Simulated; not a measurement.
H4Sn···HBr

```xyz
7

Sn   -1.0639   -0.4688   -0.0288
Br    3.3177    1.2432   -0.1079
H    -0.2611   -1.4545   -1.1696
H    -1.6416   -1.4151    1.2712
H    -2.3481    0.3764   -0.7742
H     1.9420    1.0382    0.2181
H     0.0550    0.6805    0.5912
```

Core potentials replace the inner electrons of Sn.

These are results of RKS PBE0/def2-SVP, not measurements.

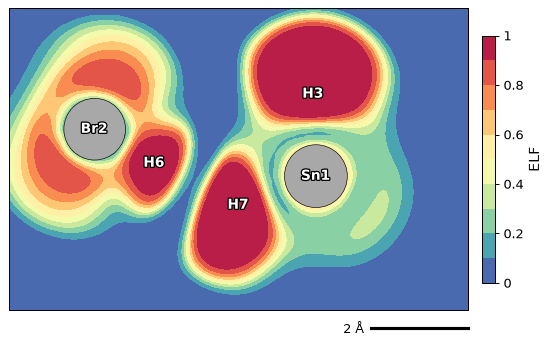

Figure 1. ELF on the plane of atoms H3, Sn1 and H7. Grey discs cover the atomic cores.

**Describe what can be read from this map.**

Atoms in the plane: Sn, Br and H. H6···H7 (1.96 Å): the ELF dips to about 0.10 between them. Br–H (1.43 Å): the ELF climbs to about 1 towards the hydrogen, as it does in any bond to H. Sn–H (1.71 Å): the ELF climbs to about 1 towards the hydrogen. The ELF also peaks beside Br2, away from the bonds: lone-pair regions.

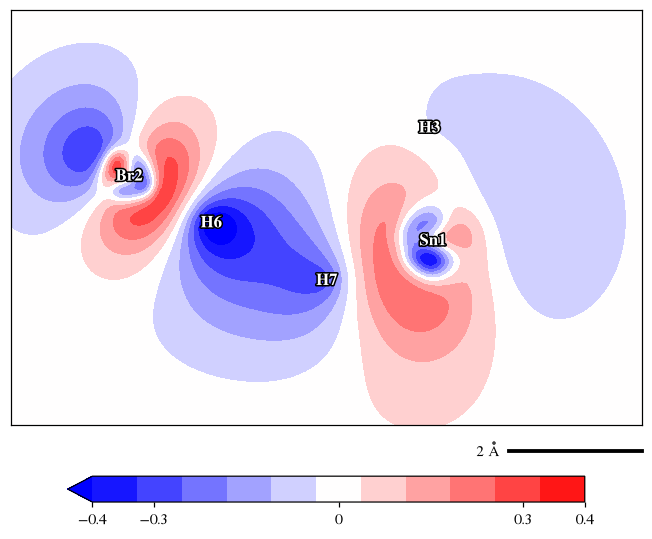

Figure 2. The LUMO on the plane of atoms H3, Sn1 and H7 (values in Å⁻³ᐟ²; the overall sign is arbitrary).

**Where does this orbital lie, and at what energy?**

Its weight (Hirshfeld) is mainly on Sn1 (about 30 %), Br2 (about 25 %), H6 (about 20 %) and H7 (about 15 %). Its energy is −0.29 eV.

The PBE0/def2-SVP relaxation behind this (7 atoms in its input) needed 23 s on 2 threads of AMD EPYC 7R13 (Zen 3), with a peak memory of 0.2 GiB. Command: `dft run input.yaml --threads 2 --pin off --max-ram 3072MiB --backend cpu --events-out ev --progress --plain --runs-dir out`. The host was shared with other jobs. The program was a development build.
